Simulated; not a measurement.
# Run report: Al2Cu3, single-point calculation

- system: Al2Cu3 (C2/c, 10 atoms in the cell)
- method: DFT PBEsol, scalar-relativistic, plane waves, PAW

The structure was made by a generator, so it may or may not be a known phase. The run did not end well. Figures and captions count atoms from 1; the log counts them from 0 in places.

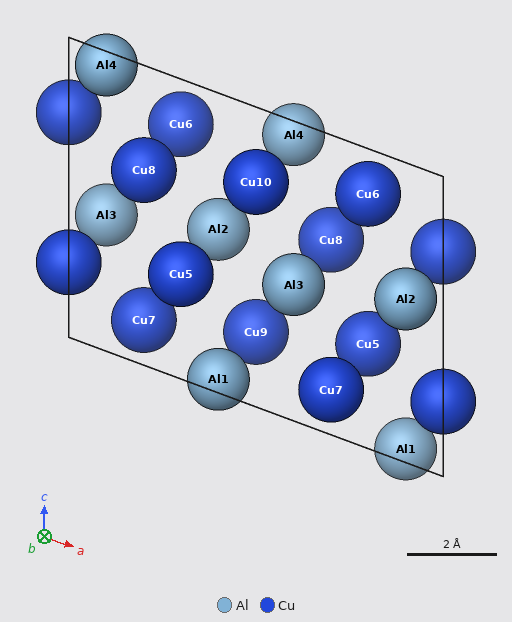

The structure (spheres-only view of the cell 2 times as large as that of the calculation, set on its symmetry axes, along the b axis; atoms are numbered from 1 in the order of the input). An atom can appear more than once, as a periodic image.

### Input
```yaml
crystal:
  lattice:
    - [4.5289412, -2.264824, 0.0]
    - [4.5289412, 2.264824, 0.0]
    - [-2.3695492, 0.0, 6.3723972]
  atoms:
    - { symbol: Al, position: [0.078488, 0.720691, 0.045483] }
    - { symbol: Al, position: [0.720691, 0.078488, 0.545483] }
    - { symbol: Al, position: [0.279309, 0.921512, 0.454517] }
    - { symbol: Al, position: [0.921512, 0.279309, 0.954517] }
    - { symbol: Cu, position: [0.127697, 0.470945, 0.349351] }
    - { symbol: Cu, position: [0.470945, 0.127697, 0.849351] }
    - { symbol: Cu, position: [0.529055, 0.872303, 0.150649] }
    - { symbol: Cu, position: [0.872303, 0.529055, 0.650649] }
    - { symbol: Cu, position: [0.672154, 0.327846, 0.25] }
    - { symbol: Cu, position: [0.327846, 0.672154, 0.75] }
basis:
  ecutwfc: 420
kpoints:
  mp_grid: { grid: [10, 10, 6] }
  band_path:
    path:
      - [[0.0, 0.0, 0.0], [-0.32116404, 0.32116404, 0.0]]
      - [[-0.67883596, -0.32116404, 0.0], [-0.5, -0.5, 0.0], [0.0, 0.0, 0.0], [-0.5, -0.5, 0.5], [-0.7118807, -0.2881193, 0.5]]
      - [[-0.2881193, 0.2881193, 0.5], [0.0, 0.0, 0.5], [0.0, 0.0, 0.0]]
      - [[-0.5, 0.0, 0.5], [0.0, 0.0, 0.0], [-0.5, 0.0, 0.0]]
    npoints: 14
hamiltonian:
  xc: pbesol
scf:
  occupations: { method: gaussian, width: 0.1 }
  n_extra_bands: 25
output:
  forces: true
  stress: true
  eigenvalues: true
  populations: true
  dos: { projected: true, de: 0.02, nscf_kmesh: { grid: [12, 12, 8] } }
  bader: true
  write_density: true
  write_potential: true
  elf: true
  volumetric_format: npy
```

Command:
```bash
dft run input.yaml --threads 4 --pin off --max-ram 8192MiB --backend cpu --events-out ev --progress --plain --runs-dir out
```

### What the program printed
```
scf.n_extra_bands = 25 over 63 filled bands (N_el = 126.0): the run solves 88 bands
Engine: dft, x86_64-unknown-linux-gnu
Pseudopotentials: kind: paw
Pseudopotential: Al, paw, valence charge 3, recommended cutoff 420 eV (normal), Al.paw
Pseudopotential: Cu, paw, valence charge 19, recommended cutoff 420 eV (normal), Cu.paw
Functional definition: PBEsol
  exchange = pbesol_x
  correlation = pbesol_c
Crystal: 10 atoms, lattice volume = 130.727 Å³
Basis set: ecut = 420 eV, 2575 PW (Γ), exchange–correlation on 72×72×96 points (8 copies of the dense FFT grid, shifted against one another)
Bands: 88, of which v1, the nominal top of the filled ones, is band 63 counted from 1 (62 counted from 0)
Symmetry: 4 space group operations
Space group: C2/c (ITA 15), of the structure as read, at distance tolerance 5.1e-5 Å
k-points: 172 of 600
Non-local potential: Al, projectors of the file, l = 0: 2, l = 1: 2, l = 2: 1
Non-local potential: Cu, projectors of the file, l = 0: 3, l = 1: 2, l = 2: 3, l = 3: 1
PAW form: soft (Blöchl's): semilocal exchange-correlation on the pseudo side does not see the compensation charge
PAW frozen core: Al, regenerated for the run's functional, and the local potential with it (the file was generated under x = pbe(κ = 0.804, μ = 0.2195149727645171), c = pbe(β = 0.06672455060314922))
PAW frozen core: Cu, regenerated for the run's functional, and the local potential with it (the file was generated under x = pbe(κ = 0.804, μ = 0.2195149727645171), c = pbe(β = 0.06672455060314922))
PAW one-centre angular grid: Al, 110 points (default); XC on 64 Gauss nodes
PAW one-centre angular grid: Cu, 590 points (default); XC on 64 Gauss nodes
Initial density: superposition of atomic densities (neutral atoms: chi_scale 0, normalization atom), corrected by the library's trained network
Initial wavefunctions: pseudopotential atomic-orbital guess
Functional: x = pbesol(κ = 0.804, μ = 0.12345679012345678), c = pbesol(β = 0.046)
SCF iter   1: F=—  HF=-41632.846080 eV  |F-HF|=—  |Δ(HF+E_count)|=         —  Δρ=1.29e-2  dr2=1.12e-1  ethr=1.77e-3  ⟨swp⟩=5.0  Hψ=57858  notcnv=0  defer=1420
preconditioner: auto → Kerker (q_TF=auto, 2.712 Å⁻¹)  [metal: Δε(μ)=0.014 eV  Ē_g=10.769 eV  σ=0.100 eV  W_gap=0.08  n_scr=36 (ndim 8)  ℏωp=28.7 eV  f_vac=0.000  D(μ)=2.05/eV (n_scr^D=10)]
SCF iter   2: F=—  HF=-41632.821429 eV  |F-HF|=—  |Δ(HF+E_count)|=   2.47e-2  Δρ=1.49e-3  dr2=1.61e-3  ethr=8.86e-5  ⟨swp⟩=2.1  Hψ=24301  notcnv=0  defer=2990
SCF iter   3: F=—  HF=-41632.820553 eV  |F-HF|=—  |Δ(HF+E_count)|=   8.77e-4  Δρ=1.42e-3  dr2=1.51e-3  ethr=1.28e-6  ⟨swp⟩=2.0  Hψ=19823  notcnv=0  defer=2990
SCF iter   4: F=—  HF=-41632.820095 eV  |F-HF|=—  |Δ(HF+E_count)|=   4.58e-4  Δρ=1.88e-4  dr2=3.89e-5  ethr=1.20e-6  ⟨swp⟩=2.1  Hψ=15902  notcnv=0  defer=2990
SCF iter   5: F=—  HF=-41632.820130 eV  |F-HF|=—  |Δ(HF+E_count)|=   3.43e-5  Δρ=7.45e-5  dr2=8.12e-6  ethr=3.09e-8  ⟨swp⟩=2.1  Hψ=18690  notcnv=0  defer=2990
SCF iter   6: F=—  HF=-41632.820128 eV  |F-HF|=—  |Δ(HF+E_count)|=   1.14e-6  Δρ=6.97e-5  dr2=4.87e-6  ethr=6.45e-9  ⟨swp⟩=2.0  Hψ=18675  notcnv=0  defer=2990
SCF iter   7: F=—  HF=-41632.820127 eV  |F-HF|=—  |Δ(HF+E_count)|=   1.13e-6  Δρ=1.37e-5  dr2=2.99e-7  ethr=3.87e-9  ⟨swp⟩=2.0  Hψ=17621  notcnv=0  defer=2990
SCF iter   8: F=-41632.820127 eV  HF=-41632.820127 eV  |F-HF|=8.39e-9  |Δ(HF+E_count)|=   5.71e-8  Δρ=3.15e-6  dr2=1.45e-8  ethr=7.94e-11  ⟨swp⟩=14.1  Hψ=111841  notcnv=0
SCF 1 converged in 8 iterations: F = -41632.820127 eV  dr2 = 1.45e-8
  greatest PAW one-centre occupation: 1.000 electrons in one spin orbital (limit 2), on the Cu atom at site 7 (counted from 0), in its partial waves of l = 0
```

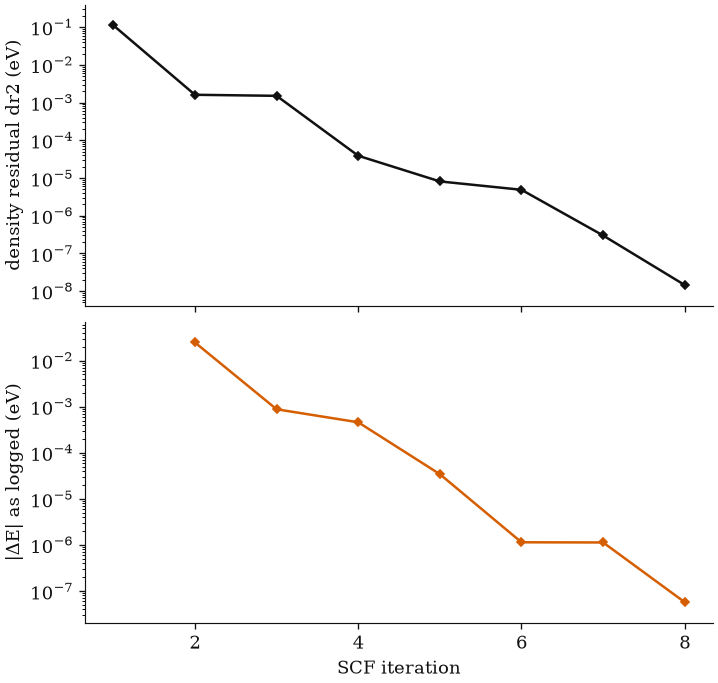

Convergence of the self-consistent field: density residual dr2 and size of the energy change against the SCF iteration. The run ended after 8 iterations.

```
NSCF: frozen V_eff on 130 k-points
NSCF: frozen V_eff on 320 k-points
```

### Outcome

```json
{"quantity": "outcome", "value": "stopped at the time limit"}
{"quantity": "space group (tolerance 0.01 Å)", "value": "C2/c (15)"}
{"quantity": "hardware", "value": "4 threads of Intel Xeon @ 2.50GHz (Skylake/Cascade Lake), 128 GiB of memory available, shared host"}
{"quantity": "wall time", "value": "2 min (CPU time 7.9 min)"}
{"quantity": "peak memory", "value": "2.4 GiB"}
```

### Diagnosis

The run was cut off by its time limit, so the output is incomplete.
